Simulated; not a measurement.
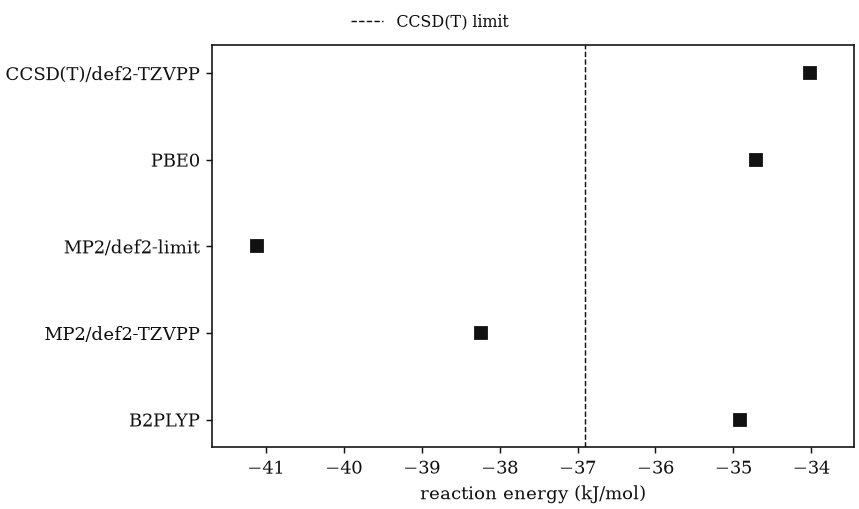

Electronic reaction energy of C₂H₉BSSi (CCBS[SiH3]) + C₂H₇P (CPC) → C₃H₉P (CP(C)C) + CH₇BSSi (CBS[SiH3]) (SMILES in brackets) at several levels (functionals in def2-TZVPP unless a basis is named), isolated molecules at PBE0-D4 triple-zeta geometries, minima by their frequencies, no zero-point or thermal terms. The line is frozen-core CCSD(T) at the basis limit (MP2 extrapolated from triple and quadruple zeta, plus CCSD(T) less MP2 in a smaller set). B2PLYP holds a correlation term that converges slowly with the basis, so part of the distance to the limit is basis error. No dispersion term is added to B2PLYP. The distance of CCSD(T)/def2-TZVPP and MP2/def2-TZVPP to the limit includes basis error.

> Which level comes closest to the line (CCSD(T) limit), and which misses most?

Closest MP2/def2-TZVPP (−38.2 kJ/mol), against −36.9 kJ/mol; farthest MP2/def2-limit (−41.1 kJ/mol).

> What range do the values span, the line included?

From −41.1 kJ/mol (MP2/def2-limit) to −34.0 kJ/mol (CCSD(T)/def2-TZVPP).

Known limits of this run: one conformer of each flexible molecule.
